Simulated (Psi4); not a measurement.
**Single-point calculation of CH4Si**

The run: single-point calculation of CH4Si. Method and program: CCSD/cc-pVDZ, RHF (Psi4 1.11).

The geometry comes from this level: PBE0-D4/def2-TZVP.

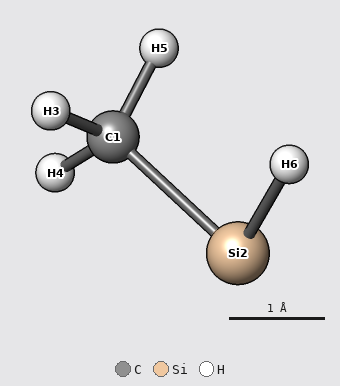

Figure 1. The input geometry (ball-and-stick view, seen at a tilt; atoms are numbered from 1 in the order of the input).

The input (calc.inp)
```
memory 1600 MB

molecule {
  0 1
  C     -0.093500    -0.366000    -0.370300
  Si     0.917300     0.209800     1.122300
  H     -1.156900    -0.410100    -0.102200
  H      0.215000    -1.335600    -0.763000
  H     -0.024000     0.382000    -1.170800
  H      0.142200     1.520000     1.284000
  units angstrom
  symmetry c1
}

set {
  basis           cc-pVDZ
  puream          true
  scf_type        df
  num_frozen_docc 6
  df_basis_scf    cc-pvtz-jkfit
}

energy("ccsd")
```

Run on 1 thread of Intel Xeon @ 2.60GHz (Ice Lake), 24 GiB of memory available, shared host.

Launched with:
```bash
psi4 calc.inp calc.out -n 1
```

Output
```
Psi4 1.11 release

   => Loading Basis Set <=

    Name: CC-PVDZ
    Role: ORBITAL
    Keyword: BASIS

         ---------------------------------------------------------
                                   SCF
                              RHF Reference
                        1 Threads,   1525 MiB Core
         ---------------------------------------------------------

  ==> Geometry <==

    Molecular point group: c1
    Full point group: C1

    Geometry (in Angstrom), charge = 0, multiplicity = 1:

       Center              X                  Y                   Z               Mass
    ------------   -----------------  -----------------  -----------------  -----------------
         C           -0.632287654691    -0.403154013317    -0.965575524867    12.000000000000
         SI           0.378512345309     0.172645986683     0.527024475133    27.976926534650
         H           -1.695687654691    -0.447254013317    -0.697475524867     1.007825032230
         H           -0.323787654691    -1.372754013317    -1.358275524867     1.007825032230
         H           -0.562787654691     0.344845986683    -1.766075524867     1.007825032230
         H           -0.396587654691     1.482845986683     0.688724475133     1.007825032230

  Running in c1 symmetry.

  Rotational constants: A =      3.11498  B =      0.41558  C =      0.39296 [cm^-1]
  Rotational constants: A =  93384.65123  B =  12458.69109  C =  11780.53198 [MHz]
  Nuclear repulsion =   48.603693658180966

  Charge       = 0
  Multiplicity = 1
  Electrons    = 24
  Nalpha       = 12
  Nbeta        = 12

  ==> Algorithm <==

  SCF Algorithm Type is DF.
  DIIS enabled.
  MOM disabled.
  Fractional occupation disabled.
  Guess Type is SAD.
  Energy threshold   = 1.00e-08
  Density threshold  = 1.00e-08
  Integral threshold = 1.00e-12

  ==> Primary Basis <==

  Basis Set: CC-PVDZ
    Blend: CC-PVDZ
    Number of shells: 26
    Number of basis functions: 52
    Number of Cartesian functions: 54
    Spherical Harmonics?: true
    Max angular momentum: 2

   => Loading Basis Set <=

    Name: CC-PVTZ-JKFIT
    Role: JKFIT
    Keyword: DF_BASIS_SCF

  ==> Integral Setup <==

  DFHelper Memory: AOs need 0.008 GiB; user supplied 1.118 GiB.
  SCF_SUBTYPE=INCORE selected. In-core MEM_DF algorithm will be used.
  Using in-core AOs.

  ==> MemDFJK: Density-Fitted J/K Matrices <==

    J tasked:                   Yes
    K tasked:                   Yes
    wK tasked:                   No
    Memory [MiB]:              1144
    Algorithm:                 Core
    Schwarz Cutoff:           1E-12
    Mask sparsity (%):       0.0000
    Fitting Condition:        1E-10

   => Auxiliary Basis Set <=

  Basis Set: CC-PVTZ-JKFIT
    Blend: CC-PVTZ-JKFIT
    Number of shells: 102
    Number of basis functions: 320
    Number of Cartesian functions: 381
    Spherical Harmonics?: true
    Max angular momentum: 4

  Minimum eigenvalue in the overlap matrix is 1.3636744610E-02.
  Reciprocal condition number of the overlap matrix is 2.7162549117E-03.
    Using symmetric orthogonalization.

  ==> Pre-Iterations <==

  SCF Guess: Superposition of Atomic Densities via on-the-fly atomic UHF (no occupation information).

   -------------------------
    Irrep   Nso     Nmo
   -------------------------
     A         52      52
   -------------------------
    Total      52      52
   -------------------------

  ==> Iterations <==

                           Total Energy        Delta E     RMS |[F,P]|

   @DF-RHF iter SAD:  -328.36619674847736   -3.28366e+02   0.00000e+00
   @DF-RHF iter   1:  -329.00579858990903   -6.39602e-01   5.81469e-03 ADIIS/DIIS
   @DF-RHF iter   2:  -329.05499686694452   -4.91983e-02   2.54962e-03 ADIIS/DIIS
   @DF-RHF iter   3:  -329.06512399795429   -1.01271e-02   4.84046e-04 ADIIS/DIIS
   @DF-RHF iter   4:  -329.06597582884461   -8.51831e-04   7.82575e-05 DIIS
   @DF-RHF iter   5:  -329.06599980930315   -2.39805e-05   1.66413e-05 DIIS
   @DF-RHF iter   6:  -329.06600098021983   -1.17092e-06   3.23788e-06 DIIS
   @DF-RHF iter   7:  -329.06600102875649   -4.85367e-08   6.57303e-07 DIIS
   @DF-RHF iter   8:  -329.06600103098788   -2.23139e-09   1.49416e-07 DIIS
   @DF-RHF iter   9:  -329.06600103111572   -1.27841e-10   2.65416e-08 DIIS
   @DF-RHF iter  10:  -329.06600103112004   -4.32010e-12   5.43758e-09 DIIS
  Energy and wave function converged.

  ==> Post-Iterations <==

    Orbital Energies [Eh]
    ---------------------

    Doubly Occupied:

       1A    -68.789807     2A    -11.215517     3A     -6.135238
       4A     -4.238898     5A     -4.236861     6A     -4.235616
       7A     -0.947469     8A     -0.636718     9A     -0.560529
      10A     -0.551772    11A     -0.437262    12A     -0.316299

    Virtual:

      13A      0.030314    14A      0.153032    15A      0.213465
      16A      0.248933    17A      0.249538    18A      0.255318
      19A      0.428985    20A      0.466036    21A      0.493772
      22A      0.505600    23A      0.520906    24A      0.525831
      25A      0.552375    26A      0.630196    27A      0.703713
      28A      0.733981    29A      0.755851    30A      0.879883
      31A      0.885556    32A      0.904770    33A      0.953713
      34A      1.098289    35A      1.281809    36A      1.307387
      37A      1.349425    38A      1.678726    39A      1.692821
      40A      1.720291    41A      1.874292    42A      1.901589
      43A      1.904139    44A      1.970428    45A      1.981902
      46A      2.208696    47A      2.237560    48A      2.395022
      49A      2.419025    50A      2.742859    51A      2.780286
      52A      2.810562

    Final Occupation by Irrep:
              A
    DOCC [    12 ]
    NA   [    12 ]
    NB   [    12 ]

  @DF-RHF Final Energy:  -329.06600103112004

   => Energetics <=

    Nuclear Repulsion Energy =             48.6036936581809655
    One-Electron Energy =                -550.7354166060886200
    Two-Electron Energy =                 173.0657219167875951
    Total Energy =                       -329.0660010311200381

Computation Completed

Properties will be evaluated at   0.000000,   0.000000,   0.000000 [a0]

Properties computed using the SCF density matrix

 Multipole Moments:

 ------------------------------------------------------------------------------------
     Multipole            Electronic (a.u.)      Nuclear  (a.u.)        Total (a.u.)
 ------------------------------------------------------------------------------------

 L = 1.  Multiply by 2.5417464519 to convert [e a0] to [Debye]
 Dipole X            :          2.4965877           -2.7843295           -0.2877418
 Dipole Y            :         -0.0558383            0.0109674           -0.0448709
 Dipole Z            :          2.5896888           -2.9256978           -0.3360090
 Magnitude           :                                                    0.4446468

 ------------------------------------------------------------------------------------

	total time  =          1 seconds =       0.02 minutes
 MINTS: Wrapper to libmints.

   Calculation information:
      Number of threads:                 1
      Number of atoms:                   6
      Number of AO shells:              26
      Number of SO shells:              26
      Number of primitives:             92
      Number of atomic orbitals:        54
      Number of basis functions:        52

      Number of irreps:                  1
      Integral cutoff                 1.00e-12
      Number of functions per irrep: [  52 ]

 OEINTS: Overlap, kinetic, potential, dipole, and quadrupole integrals
         stored in file 35.

      Computing two-electron integrals...done
      Computed 932148 non-zero two-electron integrals.
        Stored in file 33.

	Wfn Parameters:
	--------------------
	Wavefunction         = CCSD
	Number of irreps     = 1
	Number of MOs        = 52
	Number of active MOs = 46
	AO-Basis             = NONE
	Semicanonical        = false
	Reference            = RHF
	Print Level          = 1

	IRREP	# MOs	# FZDC	# DOCC	# SOCC	# VIRT	# FZVR
	-----	-----	------	------	------	------	------
	 A	   52	    6	    6	    0	    40	    0
	Transforming integrals...
	IWL integrals will be deleted.
	(OO|OO)...
	Presorting SO-basis two-electron integrals.
	Sorting File: SO Ints (nn|nn) nbuckets = 1
	Constructing frozen core operators
	Starting first half-transformation.
	Sorting half-transformed integrals.
	First half integral transformation complete.
	Starting second half-transformation.
	Two-electron integral transformation complete.
	(OO|OV)...
	Starting second half-transformation.
	Two-electron integral transformation complete.
	(OO|VV)...
	Starting second half-transformation.
	Two-electron integral transformation complete.
	(OV|OO)...
	Starting first half-transformation.
	Sorting half-transformed integrals.
	First half integral transformation complete.
	Starting second half-transformation.
	Two-electron integral transformation complete.
	(OV|OV)...
	Starting second half-transformation.
	Two-electron integral transformation complete.
	(OV|VV)...
	Starting second half-transformation.
	Two-electron integral transformation complete.
	(VV|OO)...
	Starting first half-transformation.
	Sorting half-transformed integrals.
	First half integral transformation complete.
	Starting second half-transformation.
	Two-electron integral transformation complete.
	(VV|OV)...
	Starting second half-transformation.
	Two-electron integral transformation complete.
	(VV|VV)...
	Starting second half-transformation.
	Two-electron integral transformation complete.
	Frozen core energy     =   -349.66373505164222

	Size of irrep 0 of <ab|cd> integrals:      2.560 (MW) /     20.480 (MB)
	Total:                                     2.560 (MW) /     20.480 (MB)

	Size of irrep 0 of <ia|bc> integrals:      0.384 (MW) /      3.072 (MB)
	Total:                                     0.384 (MW) /      3.072 (MB)

	Size of irrep 0 of tijab amplitudes:       0.058 (MW) /      0.461 (MB)
	Total:                                     0.058 (MW) /      0.461 (MB)

	Nuclear Rep. energy          =     48.60369365818097
	SCF energy                   =   -329.06600103112004
	One-electron energy          =    -49.11183148927983
	Two-electron energy          =     21.10586231070234
	Reference energy             =   -329.06601057203875

	total time  =          1 seconds =       0.02 minutes
            **************************
            *                        *
            *        CCENERGY        *
            *                        *
            **************************

    Nuclear Rep. energy (wfn)     =   48.603693658180966
    SCF energy          (wfn)     = -329.066001031120038
    Reference energy    (file100) = -329.066010572038749

    Input parameters:
    -----------------
    Wave function   =     CCSD
    Reference wfn   =     RHF
    Brueckner       =     No
    Memory (Mbytes) =     1600.0
    Maxiter         =     50
    R_Convergence   =     1.0e-07
    E_Convergence   =     1.0e-06
    Restart         =     Yes
    DIIS            =     Yes
    AO Basis        =     NONE
    ABCD            =     NEW
    Cache Level     =     2
    Cache Type      =     LOW
    Print Level     =     1
    Num. of threads =     1
    # Amps to Print =     10
    Print MP2 Amps? =     No
    Analyze T2 Amps =     No
    Print Pair Ener =     No
    Local CC        =     No
    SCS-MP2         =     False
    SCSN-MP2        =     False
    SCS-CCSD        =     False

MP2 correlation energy -0.2324363831576222
                Solving CC Amplitude Equations
                ------------------------------
  Iter             Energy              RMS        T1Diag      D1Diag    New D1Diag    D2Diag
  ----     ---------------------    ---------   ----------  ----------  ----------   --------
     0        -0.232436383157622    0.000e+00    0.000000    0.000000    0.000000    0.141447
     1        -0.259790432196575    6.644e-02    0.006967    0.014150    0.014150    0.181360
     2        -0.271290019318185    2.695e-02    0.009873    0.022843    0.022843    0.207330
     3        -0.272021739506110    8.988e-03    0.011167    0.026616    0.026616    0.215403
     4        -0.272052666494098    3.836e-03    0.011569    0.028304    0.028304    0.219357
     5        -0.272060007485868    1.237e-03    0.011651    0.028681    0.028681    0.220288
     6        -0.272045903422083    4.472e-04    0.011647    0.028744    0.028744    0.220480
     7        -0.272045986540351    1.425e-04    0.011635    0.028726    0.028726    0.220535
     8        -0.272046796384278    4.143e-05    0.011630    0.028713    0.028713    0.220547
     9        -0.272046179593541    1.401e-05    0.011628    0.028705    0.028705    0.220548
    10        -0.272046320663357    4.969e-06    0.011627    0.028702    0.028702    0.220548
    11        -0.272046369752764    1.423e-06    0.011627    0.028702    0.028702    0.220549
    12        -0.272046428237454    4.221e-07    0.011627    0.028702    0.028702    0.220549
    13        -0.272046438978861    1.408e-07    0.011627    0.028702    0.028702    0.220549
    14        -0.272046438476025    6.291e-08    0.011627    0.028702    0.028702    0.220549

    Iterations converged.

    Largest TIA Amplitudes:
              5   2         0.0138902896
              3   0        -0.0134650635
              5   3        -0.0133125430
              4   1        -0.0123710742
              1   2         0.0114152872
              1   3        -0.0091986212
              4  21        -0.0083818071
              5   7        -0.0066363833
              1  14        -0.0064323593
              5  14        -0.0061680150

    Largest TIjAb Amplitudes:
      5   5   0   0        -0.1059681693
      5   5   0  12        -0.0530907511
      5   5  12   0        -0.0530907511
      5   5   1   1        -0.0477945818
      1   5   0   0        -0.0410111255
      5   1   0   0        -0.0410111255
      5   5  12  12        -0.0382987218
      1   1   0   0        -0.0377848950
      1   5   0  12        -0.0313319274
      5   1  12   0        -0.0313319274

    SCF energy       (wfn)                    = -329.066001031120038
    Reference energy (file100)                = -329.066010572038749

    Opposite-spin MP2 correlation energy      =   -0.188180001156040
    Same-spin MP2 correlation energy          =   -0.044256382001582
    Singles MP2 correlation energy            =   -0.000000000000000
    MP2 correlation energy                    =   -0.232436383157622
      * MP2 total energy                      = -329.298446955196368

    Opposite-spin CCSD correlation energy     =   -0.229275179555403
    Same-spin CCSD correlation energy         =   -0.042771258920623
    Singles CCSD correlation energy           =    0.000000000000000
    CCSD correlation energy                   =   -0.272046438476025
      * CCSD total energy                     = -329.338057010514774

    Psi4 run time: 0:00:03.49
```

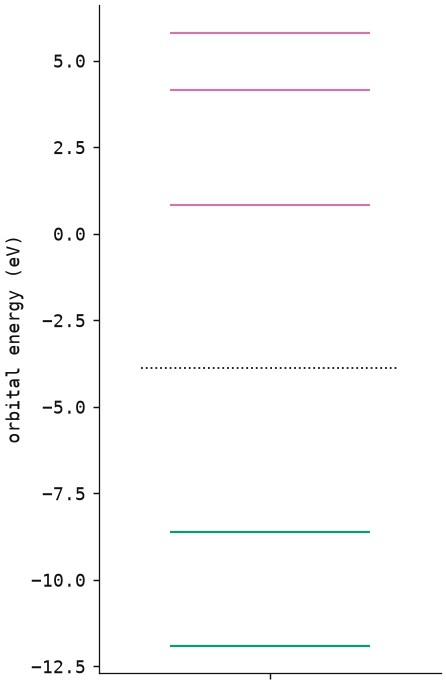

Figure 2. Orbital energies near the frontier (SCF reference); the dotted line parts filled from empty levels, and levels within 0.02 eV of each other stand side by side. Highest filled −8.61 eV, lowest empty 0.82 eV, 9.43 eV apart.

Results in brief

| quantity | value |
| --- | --- |
| outcome | converged |
| total energy | −329.338057 hartree |
| SCF energy | −329.066001 hartree |
| MP2 energy | −329.298447 hartree |
| CCSD energy | −329.338057 hartree |
| correlation energy | −0.272046 hartree |
| basis functions | 52 |
| T1 diagnostic | 0.012 |
| HOMO of the SCF reference | −8.61 eV |
| LUMO of the SCF reference | 0.82 eV |
| wall time | 4.8 s |
| peak memory | 0.26 GiB |
